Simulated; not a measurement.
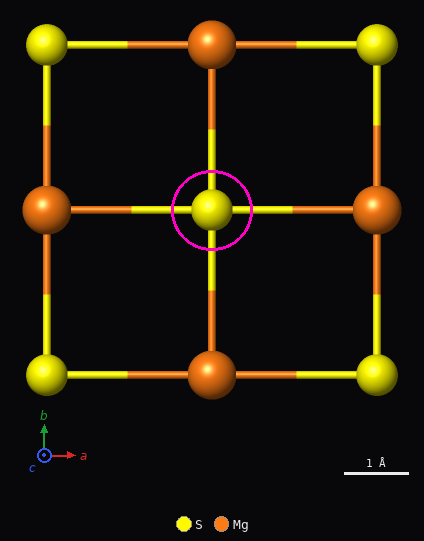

Perfect MgS. The picture is a ball-and-stick view of the atoms within 4.6 Å of one point, in a slice 3.4 Å thick across the line of sight, seen along the c axis.

Level of theory: DFT, PBEsol, PAW, plane waves. Settings: plane-wave cutoff 420 eV; k-point mesh 1 × 1 × 1; mesh shifted by (0.25, 0.25, 0.25); collinear spin. Fermi-Dirac smearing of 0.01 eV. The axes drawn are those of the host's conventional cell.

A sulfur atom is replaced by phosphorus at the ringed place, in charge state 0. The supercell has 64 sites, and the atoms are relaxed at the host's cell.

Predict the relaxed surroundings of the defect.

In the host the S atom has 6 Mg at 2.59 Å; the P atom ends with 6 Mg at 2.58 to 2.63 Å. Of the host's atoms, a magnesium atom moves furthest from its site, by 0.08 Å. The cell's net moment is 1.00 μB.

The relaxed defect, seen from the same direction:

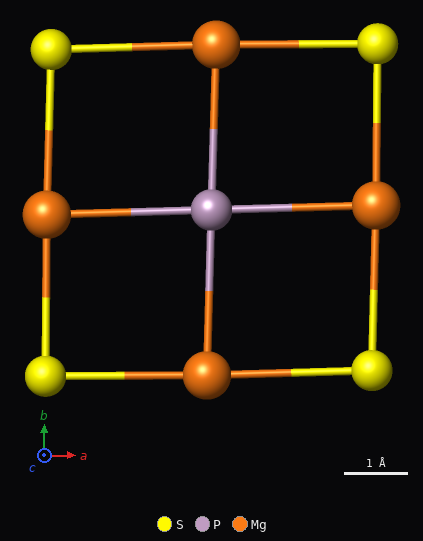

The PBEsol relaxation behind this (64 atoms in its input) took 7.7 s on one NVIDIA GB300 GPU, with 8 threads of Arm Neoverse V2. The machine was shared with other jobs. The program was a development build.
